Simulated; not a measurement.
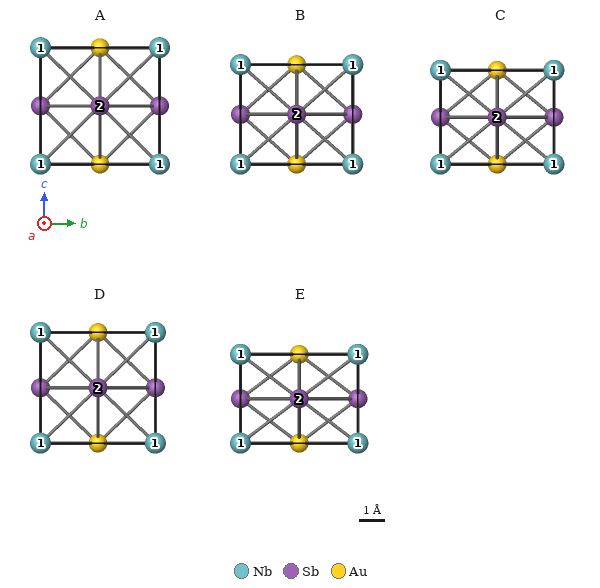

5 geometries from one relaxation of solid NbSb2Au (built on the TiAl2Zn-123 type type), in shuffled order. A ball-and-stick model of the cell of the calculation, seen along the a axis.

These are results of DFT, PBEsol, plane waves, PAW, not measurements. Settings: plane-wave cutoff 420 eV; k-point mesh 4 × 4 × 4; occupations fermi dirac; smearing width 0.03 eV; no spin polarisation; cell and atoms relaxed; force threshold 0.01 eV/Å; at most 120 steps.

Question: Order the frames from highest to lowest energy.

Answer: A, D, B, C, E. They are steps 0, 1, 3, 4, 9, at +677 meV per atom, +370 meV per atom, +88.6 meV per atom, +26.8 meV per atom relative to the last. The energy falls by 677 meV per atom in 8 accepted moves (9 points after the start). All forces vanish by symmetry, so only the cell relaxes. Pressure: −16.93 GPa at the start and −0.01 GPa at the end. The SCF was repeated once at an unchanged geometry on a basis and grid sized afresh for the cell, which shifted the energy by 0.8 meV per atom at most. The atoms keep their places relative to the cell (all moves are under 0.005 Å). The drawn cell changes as follows: a = b 4.791 → 4.726 Å (−1.4 %), c 4.689 → 3.576 Å (−23.7 %); the volume changes by −25.8 %. Some distances before and after: Nb–Sb 3.352 → 2.963 Å, Au–Sb 3.352 → 2.963 Å, Au–Nb 3.387 → 3.342 Å, Sb–Sb 3.387 → 3.342 Å. The space group stays P4/mmm (No. 123). The run took 44 s on 2 threads of Intel(R) Xeon(R) Processor @ 2.50GHz (Skylake/Cascade Lake), with other jobs on the host, peak memory 0.47 GiB.
